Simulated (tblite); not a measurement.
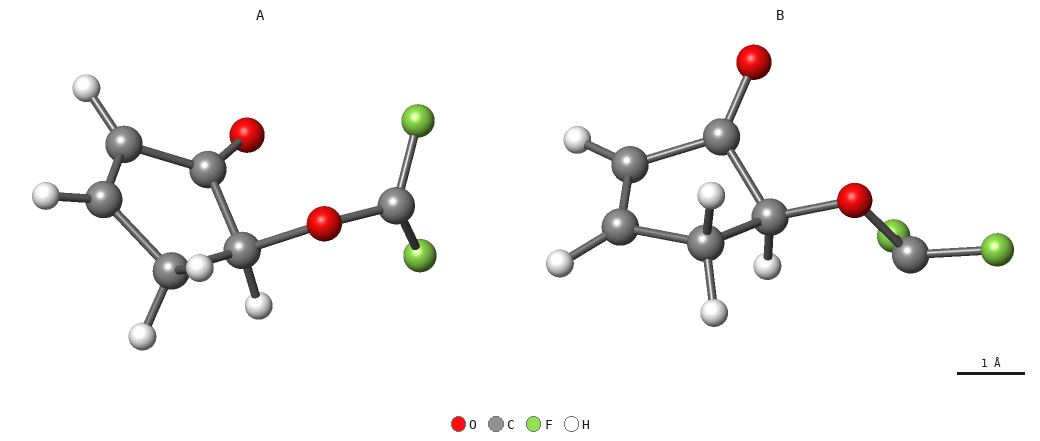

Two geometries of C₆H₅F₂O₂ (multiplicity 2), drawn at one scale. One is the start of a relaxation, the other its converged end. The picture is a ball-and-stick view, seen from a free direction.

Computed with GFN2-xTB geometry optimisation, gas phase (tblite 0.8.0). 

Which one is relaxed?

Structure A is the relaxed one. After 123 geometry steps the energy has fallen by 24.6 kcal/mol. The atom that moves furthest after the best rigid fit is an F atom (2.17 Å). By element the largest moves are F 2.17 Å, O 1.51 Å, H 1.24 Å, C 0.79 Å. Near-neighbour distances that change, for instance: C–O 1.409 → 1.291 Å, C–O 1.374 → 1.482 Å, C–O 1.264 → 1.204 Å, C–H 1.129 → 1.091 Å. Bond angles that change, for instance: C–O–C 105.8° → 121.4°, O–C–F 107.3° → 119.8°, C–C–C 98.0° → 105.8°. Groups turn about C–O by about 90°, C–O by about 55°.

Run time: the GFN2-xTB geometry optimisation behind this (15 atoms in its input) took 0.84 s on one thread of Arm Neoverse V1, with a peak memory of 0.18 GiB. The host was shared with other jobs, which can slow a run.
